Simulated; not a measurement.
# Cs started on a Ca site and Ca started on a Cs site in perovskite CsCaF3, 40 atoms, charge 0, part 3 of 3

PAW. The steps go on from the part before.

## Step 4: r²SCAN single point

in.yaml

```yaml
crystal:
  lattice:
    - [8.988828, 0.000000, 0.000000]
    - [0.000000, 8.988828, 0.000000]
    - [0.000000, 0.000000, 8.988828]
  atoms:
    - { symbol: Ca, position: [0.958856, 0.064631, 0.037400] }
    - { symbol: Ca, position: [0.243593, 0.247749, 0.747903] }
    - { symbol: Ca, position: [0.244989, 0.766399, 0.244063] }
    - { symbol: Ca, position: [0.253460, 0.752518, 0.750509] }
    - { symbol: Ca, position: [0.744319, 0.254672, 0.263640] }
    - { symbol: Ca, position: [0.754751, 0.256416, 0.754958] }
    - { symbol: Ca, position: [0.750398, 0.753876, 0.256491] }
    - { symbol: Ca, position: [0.765172, 0.755455, 0.755777] }
    - { symbol: Cs, position: [0.010128, 0.007343, 0.494431] }
    - { symbol: Cs, position: [0.002628, 0.514267, 0.003374] }
    - { symbol: Cs, position: [0.018702, 0.500254, 0.492453] }
    - { symbol: Cs, position: [0.506744, 0.982125, 0.988254] }
    - { symbol: Cs, position: [0.499407, 0.998733, 0.520701] }
    - { symbol: Cs, position: [0.509177, 0.518523, 0.995734] }
    - { symbol: Cs, position: [0.494387, 0.509164, 0.510166] }
    - { symbol: Cs, position: [0.277597, 0.252230, 0.214284] }
    - { symbol: F, position: [0.125196, 0.220273, 0.957124] }
    - { symbol: F, position: [0.272748, 0.240376, 0.513188] }
    - { symbol: F, position: [0.269137, 0.731203, 0.996202] }
    - { symbol: F, position: [0.252373, 0.776067, 0.498871] }
    - { symbol: F, position: [0.776101, 0.248754, 0.006848] }
    - { symbol: F, position: [0.728543, 0.242062, 0.509853] }
    - { symbol: F, position: [0.751365, 0.742798, 0.005086] }
    - { symbol: F, position: [0.754114, 0.774490, 0.507007] }
    - { symbol: F, position: [0.978859, 0.241366, 0.239840] }
    - { symbol: F, position: [0.993694, 0.261332, 0.698233] }
    - { symbol: F, position: [0.995116, 0.717015, 0.259603] }
    - { symbol: F, position: [0.008305, 0.737521, 0.745132] }
    - { symbol: F, position: [0.540851, 0.141334, 0.249754] }
    - { symbol: F, position: [0.501201, 0.248612, 0.785288] }
    - { symbol: F, position: [0.500513, 0.783781, 0.253634] }
    - { symbol: F, position: [0.511113, 0.751396, 0.749681] }
    - { symbol: F, position: [0.145446, 0.975322, 0.167492] }
    - { symbol: F, position: [0.258631, 0.998519, 0.754753] }
    - { symbol: F, position: [0.277223, 0.535452, 0.272430] }
    - { symbol: F, position: [0.259675, 0.499596, 0.753194] }
    - { symbol: F, position: [0.803010, 0.995328, 0.216916] }
    - { symbol: F, position: [0.803722, 0.006511, 0.812235] }
    - { symbol: F, position: [0.719257, 0.501778, 0.259868] }
    - { symbol: F, position: [0.751271, 0.505072, 0.756536] }
  symmetry: { detect: false }
kpoints:
  mp_grid: { grid: [1, 1, 1], shift: [0.25, 0.25, 0.25] }
hamiltonian:
  xc: r2scan
scf:
  occupations: { method: fermi_dirac, width: 0.01 }
output:
  forces: true
  eigenvalues: true
  populations: true
  eigenstates: { kpoints: [[0.25, 0.25, 0.25]], e_range: [-6.0, 6.0], localisation: true }
```

Launch:

```bash
$ dft run in.yaml --threads 8 --pin off --max-ram 13300MiB --runs-dir r --events-out ev --progress --plain
```

Log:

```text
Pseudopotentials: kind: paw
Functional definition: r2SCAN
  parameter k0 = 0.174
  parameter k1 = 0.065
  parameter a1 = 4.9479
  exchange = r2scan_x(k0 = k0, k1 = k1, a1 = a1)
  correlation = r2scan_c
Crystal: 40 atoms, lattice volume = 726.289 Å³
Basis set: ecut = 500 eV, 18349 PW (Γ), exchange–correlation on 288×288×288 points (64 copies of the dense FFT grid, shifted against one another)
Bands: 200, of which v1, the nominal top of the filled ones, is band 160 counted from 1 (159 counted from 0)
Symmetry: 1 space group operations
k-points: 1
Non-local potential: Ca, projectors of the file, l = 0: 3, l = 1: 2, l = 2: 2
Non-local potential: Cs, projectors of the file, l = 0: 3, l = 1: 2, l = 2: 2, l = 3: 2
Non-local potential: F, projectors of the file, l = 0: 2, l = 1: 2, l = 2: 1
PAW form: soft (Blöchl's): semilocal exchange-correlation on the pseudo side does not see the compensation charge
PAW frozen core: Ca, regenerated for the run's functional (the file was generated under x = pbe(κ = 0.804, μ = 0.2195149727645171), c = pbe(β = 0.06672455060314922))
PAW frozen core: Cs, regenerated for the run's functional (the file was generated under x = pbe(κ = 0.804, μ = 0.2195149727645171), c = pbe(β = 0.06672455060314922))
PAW frozen core: F, regenerated for the run's functional (the file was generated under x = pbe(κ = 0.804, μ = 0.2195149727645171), c = pbe(β = 0.06672455060314922))
PAW one-centre angular grid: Ca, 302 points (default); XC on 160 Gauss nodes
PAW one-centre angular grid: Cs, 302 points (default); XC on 160 Gauss nodes
PAW one-centre angular grid: F, 302 points (default); XC on 160 Gauss nodes
Initial density: superposition of atomic densities (neutral atoms: chi_scale 0, normalization atom), corrected by the library's trained network
Initial wavefunctions: pseudopotential atomic-orbital guess
Functional: x = r2scan, c = r2scan; τ floored in thin density (d = 2e-4 eV/Å³)
SCF iter   1: F=—  HF=-79570.392381 eV  |F-HF|=—  |Δ(HF+E_count)|=         —  Δρ=8.50e-3  dr2=5.50e-1  dr2_τ=8.09e-1  ethr=1.77e-3  ⟨swp⟩=9.0  Hψ=977  notcnv=0  defer=12
preconditioner: auto → Resta (q_TF=auto, 2.380 Å⁻¹)  ε∞=2.8  [insulator: Δε(μ)=7.711 eV  Ē_g=17.871 eV  σ=0.010 eV  W_gap=1.00  n_scr=170 (ndim 8)  ℏωp=24.0 eV  f_vac=0.054  D(μ)=0.00/eV (n_scr^D=0)  ε∞_Penn≈2.8]
SCF iter   2: F=—  HF=-79571.324235 eV  |F-HF|=—  |Δ(HF+E_count)|=   9.32e-1  Δρ=3.71e-3  dr2=5.39e-2  dr2_τ=1.08e-2  ethr=1.72e-4  ⟨swp⟩=3.0  Hψ=390  notcnv=0  defer=36
SCF iter   3: F=—  HF=-79571.311247 eV  |F-HF|=—  |Δ(HF+E_count)|=   1.30e-2  Δρ=1.38e-3  dr2=1.11e-2  dr2_τ=1.26e-3  ethr=1.68e-5  ⟨swp⟩=2.0  Hψ=264  notcnv=0  defer=36
SCF iter   4: F=—  HF=-79571.307753 eV  |F-HF|=—  |Δ(HF+E_count)|=   3.49e-3  Δρ=3.18e-4  dr2=4.08e-4  dr2_τ=6.87e-5  ethr=3.45e-6  ⟨swp⟩=3.0  Hψ=296  notcnv=0  defer=36
SCF iter   5: F=—  HF=-79571.307843 eV  |F-HF|=—  |Δ(HF+E_count)|=   9.05e-5  Δρ=1.02e-4  dr2=5.22e-5  dr2_τ=5.03e-6  ethr=1.28e-7  ⟨swp⟩=2.0  Hψ=314  notcnv=0  defer=36
SCF iter   6: F=—  HF=-79571.308614 eV  |F-HF|=—  |Δ(HF+E_count)|=   7.71e-4  Δρ=3.82e-5  dr2=7.15e-6  dr2_τ=7.34e-7  ethr=1.63e-8  ⟨swp⟩=2.0  Hψ=351  notcnv=0  defer=36
SCF iter   7: F=—  HF=-79571.308615 eV  |F-HF|=—  |Δ(HF+E_count)|=   7.68e-7  Δρ=1.03e-5  dr2=8.02e-7  dr2_τ=6.97e-8  ethr=2.24e-9  ⟨swp⟩=2.0  Hψ=316  notcnv=0  defer=36
SCF iter   8: F=-79571.308615 eV  HF=-79571.308615 eV  |F-HF|=5.44e-9  |Δ(HF+E_count)|=   5.34e-8  Δρ=1.72e-6  dr2=2.19e-8  dr2_τ=1.58e-9  ethr=3.13e-11  ⟨swp⟩=13.0  Hψ=1193  notcnv=0
SCF 1 converged in 8 iterations: F = -79571.308615 eV  dr2 = 2.19e-8
NSCF: frozen V_eff on 1 k-points
SCF converged after 8 iterations
Free energy (F): -79571.308615 eV
Harris-Foulkes:  -79571.308615 eV  (|F-HF|=5.44e-9)
Internal energy: -79571.308615 eV  (E = F + TS)
E sigma→0 (E₀):  -79571.308615 eV
Fermi energy:    6.758986 eV
--- Per-component energies (eV) ---
  E_band       = -2209.549625
  E_kinetic    = 8408.693131
  E_local      = -23547.193825  (includes V_loc(G=0)·N_el)
  E_nonlocal   = 2485.548121
  E_hartree    = 8947.530334
  E_xc         = -4332.454322
  E_vxc        = -5494.686351  (∫ρ·V_xc dr)
  E_paw        = -52528.833218  (= ΣΔE_a)
  E_vpaw       = -2312.364492  (= ΣTr[D̂ρ^β])
  E_aug_tail   = 0.024644  (compensation charges beyond the density's cutoff)
  E_vtau       = 355.363254  (kinetic-family band-sum trace: ∫τ·v_τ [+ j·A + Jᵃ·Aᵃ] dr)
  E_ewald      = -19002.503795
  E_core_change = -2.119685  (= ΣΔE_core)
  E_smearing   = -0.000000  (= −TS)
  E_closure    = -0.000000  (closes the sum)
  Σ components = -79571.308615   (vs F -79571.308615, Δ=0.00e0)
--- Forces (eV/Å), atoms counted from 1 ---
  atom   1  Ca    -0.03622808    -0.08087226    -0.10379633
  atom   2  Ca     0.01580690     0.01665368     0.05206077
  atom   3  Ca    -0.00099504     0.06884740     0.00615773
  atom   4  Ca     0.02291406    -0.02113557    -0.01412824
  atom   5  Ca    -0.00398016     0.01168582    -0.00741653
  atom   6  Ca    -0.02416167    -0.03042817     0.01829379
  atom   7  Ca    -0.01426148    -0.00483511     0.01213965
  atom   8  Ca    -0.02327926     0.03530298    -0.00725025
  atom   9  Cs    -0.01515149    -0.01269956    -0.00206235
  atom  10  Cs    -0.00142291    -0.01416736     0.00440663
  atom  11  Cs    -0.03507761    -0.01928619    -0.01669781
  atom  12  Cs    -0.02438500     0.02560552    -0.00990057
  atom  13  Cs     0.03724568    -0.00700762     0.02590465
  atom  14  Cs     0.00389953    -0.07469203     0.03455897
  atom  15  Cs     0.03325003    -0.01732072     0.00243633
  atom  16  Cs     0.05508089    -0.00173913    -0.04368781
  atom  17  F     -0.00118251    -0.02151941    -0.04353651
  atom  18  F     -0.00837778     0.02123419     0.01497529
  atom  19  F     -0.02829167     0.02465814     0.00890477
  atom  20  F      0.00012345    -0.03776129    -0.00296863
  atom  21  F     -0.03077610     0.00969838     0.01331190
  atom  22  F      0.01932121     0.01819559    -0.00399057
  atom  23  F      0.03093525     0.03221983     0.00835691
  atom  24  F      0.00766288    -0.03193656    -0.00439843
  atom  25  F     -0.00330976     0.00379446    -0.00813384
  atom  26  F      0.01694889    -0.00221242     0.05450086
  atom  27  F      0.01467770     0.05738462    -0.00730044
  atom  28  F      0.00804083     0.02913507     0.00518977
  atom  29  F      0.05814341    -0.02317948     0.01751735
  atom  30  F     -0.01580661     0.01528260    -0.02942648
  atom  31  F     -0.01117439    -0.02420341     0.01634049
  atom  32  F     -0.01065257    -0.01959898    -0.00783095
  atom  33  F      0.00307481    -0.03159301    -0.00962180
  atom  34  F     -0.03751021     0.01206137     0.01470397
  atom  35  F     -0.00624412     0.04932927    -0.00687029
  atom  36  F     -0.01562734     0.00086671     0.01645199
  atom  37  F     -0.04808265     0.01209878     0.03927146
  atom  38  F      0.02151868     0.00158964    -0.01218687
  atom  39  F      0.03624231     0.02212967    -0.00192088
  atom  40  F      0.01066204     0.00846934    -0.02259403
  max |Σ_I F_I| component: 4.30e-4 eV/Å
--- Band table (eV) ---
  k-point 0: bands = ["-35.1382", "-34.7749", "-34.7720", "-34.6061", "-34.5167", "-34.4287", "-34.2770", "-34.2356", "-18.7431", "-18.6130", "-18.5045", "-18.4323", "-18.4160", "-18.3986", "-18.3444", "-18.3086", "-18.2519", "-18.2322", "-18.1983", "-18.1744", "-18.1547", "-18.1282", "-18.1199", "-18.1094", "-18.0414", "-17.9546", "-17.9098", "-17.8419", "-17.8160", "-17.7882", "-17.6363", "-17.5737", "-15.5009", "-15.3478", "-15.2832", "-15.2733", "-15.2586", "-15.2462", "-15.1798", "-15.1368", "-15.0595", "-15.0265", "-14.9582", "-14.8534", "-14.8346", "-14.8219", "-14.7219", "-14.6737", "-14.6025", "-14.5990", "-14.5784", "-14.5574", "-14.4842", "-14.4074", "-14.3517", "-14.3348", "-14.3063", "-14.2246", "-14.1688", "-14.1236", "-14.0956", "-14.0710", "-13.9875", "-13.8973", "-2.5789", "-2.4158", "-2.3190", "-2.2944", "-2.2054", "-2.1950", "-2.1588", "-2.1306", "-2.0887", "-2.0698", "-2.0204", "-1.9895", "-1.9519", "-1.9208", "-1.9081", "-1.8814", "-1.8170", "-1.8060", "-1.7803", "-1.7537", "-1.7149", "-1.4411", "-1.2995", "-1.2706", "0.4987", "0.6067", "0.7404", "0.8043", "0.8808", "0.9358", "0.9743", "1.0083", "1.0464", "1.0793", "1.1002", "1.1500", "1.1889", "1.2251", "1.2676", "1.2813", "1.2960", "1.3256", "1.3520", "1.3780", "1.4101", "1.4274", "1.4372", "1.4542", "1.4792", "1.5095", "1.5170", "1.5420", "1.5663", "1.6098", "1.6361", "1.6507", "1.6711", "1.6863", "1.6988", "1.7249", "1.7387", "1.7676", "1.7808", "1.8198", "1.8398", "1.8580", "1.8733", "1.8986", "1.9027", "1.9272", "1.9548", "1.9735", "1.9954", "2.0093", "2.0456", "2.0705", "2.0862", "2.1096", "2.1452", "2.1749", "2.1892", "2.2107", "2.2341", "2.2565", "2.3038", "2.3336", "2.3597", "2.3930", "2.4429", "2.4790", "2.5166", "2.5444", "2.5620", "2.7471", "2.9175", "3.0222", "10.4957", "10.8458", "11.0157", "11.1006", "11.4757", "11.5718", "11.6326", "11.6877", "11.7693", "11.8085", "11.8584", "11.9156", "11.9410", "11.9726", "12.0021", "12.0464", "12.0867", "12.1490", "12.1783", "12.2211", "12.2946", "12.3299", "12.3633", "12.3868", "12.4190", "12.4832", "12.5347", "12.5762", "12.6235", "12.6893", "12.7055", "12.8057", "12.8965", "12.9497", "13.0070", "13.0542", "13.0854", "13.1066", "13.1783", "13.2443"]
--- Löwdin populations: 40 sites ---
  site symbol       q [e]
     0     Ca      8.2269
     1     Ca      8.2377
     2     Ca      8.2369
     3     Ca      8.2431
     4     Ca      8.2326
     5     Ca      8.2390
     6     Ca      8.2404
     7     Ca      8.2418
     8     Cs      8.0963
     9     Cs      8.0954
    10     Cs      8.0960
    11     Cs      8.0929
    12     Cs      8.0933
    13     Cs      8.0932
    14     Cs      8.0964
    15     Cs      8.0897
    16      F      7.7899
    17      F      7.7936
    18      F      7.7914
    19      F      7.7916
    20      F      7.7844
    21      F      7.7892
    22      F      7.7904
    23      F      7.7909
    24      F      7.7856
    25      F      7.7904
    26      F      7.7920
    27      F      7.7905
    28      F      7.7968
    29      F      7.7914
    30      F      7.7904
    31      F      7.7931
    32      F      7.7893
    33      F      7.7914
    34      F      7.7963
    35      F      7.7915
    36      F      7.7820
    37      F      7.7854
    38      F      7.7903
    39      F      7.7890
  spilling = 0.007442 (of n_electrons = 320.000000)
```

Wall time 9.8 s (8 threads of Intel Xeon 6975P-C, shared host); peak memory 2.5 GiB.

Spacing of the frontier levels at the single k point (¼, ¼, ¼): 7.47 eV (3.022 to 10.496 eV).

The states next to the gap (eigenstates.tsv), from the top filled level:

| level (eV) | spin | filling | atoms sharing it | main element | its share | largest atom |
| --- | --- | --- | --- | --- | --- | --- |
| -0.51 | both | 2.00 | 6.7 | F | 0.92 | F18 (0.33) |
| -0.48 | both | 2.00 | 5.8 | F | 0.94 | F18 (0.33) |
| -0.46 | both | 2.00 | 6.8 | F | 0.93 | F35 (0.27) |
| -0.28 | both | 2.00 | 9.6 | F | 0.90 | F26 (0.19) |
| -0.10 | both | 2.00 | 4.9 | F | 0.82 | F35 (0.38) |
| 0.00 | both | 2.00 | 5.4 | F | 0.82 | F29 (0.36) |
| 7.47 | both | 0.00 | 28.1 | F | 0.56 | – |
| 7.82 | both | 0.00 | 22.8 | F | 0.48 | Cs13 (0.11) |

On these atoms r²SCAN leaves forces up to 0.14 eV/Å (on Ca1), as they were relaxed at another level of theory (and may have been on other k points).

## Step 5: Summary of results

The summary covers parts 1 to 3.

```
             level                   time  top filled to lowest empty (eV)
PBEsol, relaxation   55 s (8 CPU threads)                             6.68
             HSE06   51 s (8 CPU threads)                             8.68
            r²SCAN  9.8 s (8 CPU threads)                             7.47
```

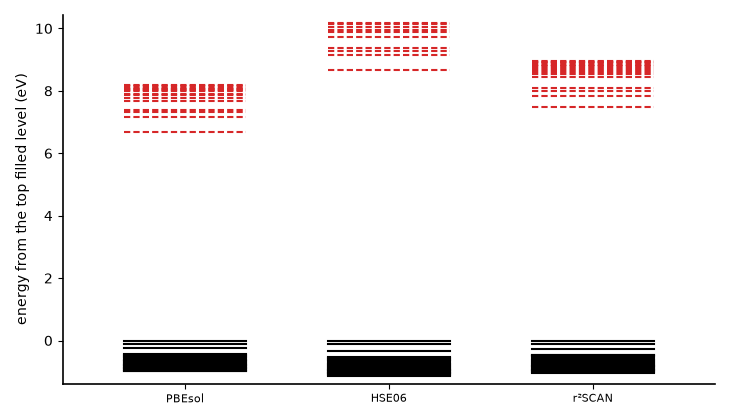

Levels near the gap by PBEsol, HSE06, r²SCAN: filled black, empty red and dashed.

```
     quantity                              value
   relaxation  24 recorded steps, 7.49 eV gained
largest shift                       1.28 Å (F17)
```

The relaxation lowers the energy by 7.49 eV; the largest shift is 1.28 Å (F17). At the same k points, PBEsol gives a spacing 2.00 eV smaller and r²SCAN gives a spacing 1.21 eV smaller than the 8.68 eV of HSE06. In a defect cell this spacing can involve defect levels, so it need not be the gap. The HSE06 single point took about 5.2 times as long as the r²SCAN one on the same kind of device.
